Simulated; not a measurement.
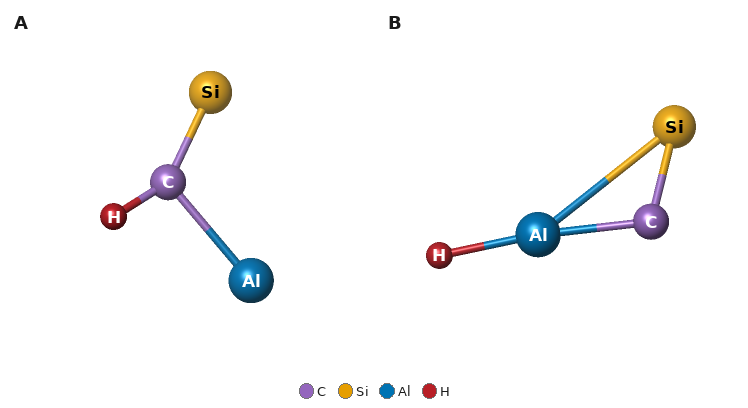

2 stationary structures of one formula. Geometries: PBE0-D4/def2-TZVP. Electronic energies: RHF-CCSD(T) (frozen core)/def2-TZVPP, without zero-point energy. No frequency run is at hand to confirm each as a minimum.

Question: Which structure is the most stable?

Answer: A is lowest (Cs); B lies 0.749 eV above it (Cs).

Run times: of two timed runs behind this (CCSD(T)/def2-TZVPP), the shorter needed 5 s of wall time and the longer 6 s, on 2 threads of Arm Neoverse V1. Shared hosts; development build.
